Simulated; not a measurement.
# Layer-resolved density of states of 2H-WS₂ under Nb₂CCl₂ MXene

The density of states of 2H-WS₂ under Nb₂CCl₂ MXene, projected onto the atoms of each layer (PBE-D3(BJ), 42 × 42 k-points in the plane). Symbols along the top name the layers, the dashed line is the Fermi level. The brightest or darkest 1 % of values share one colour.

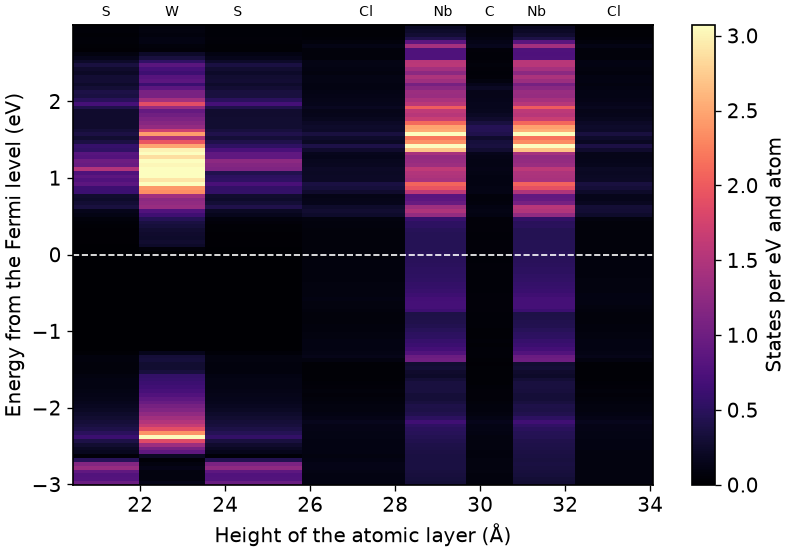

Within 1 eV of the Fermi level the Nb layers at 29.1 and 31.3 Å have the most states, 0.74 per eV and atom, and the C layer at 30.2 Å the fewest, 0.06. Spin–orbit coupling is left out. Both sheets share one cell in the plane, so at least one of them is strained.

Unless a measurement is named, the values are calculated.

Cost of the run (SCF, bands and DOS, PBE-D3(BJ), Nb2WCS2Cl2, 8 atoms, k-mesh 42×42×1, cutoff 420 eV): 4.2 min of wall time on 4 threads of Arm Neoverse V1, shared host.
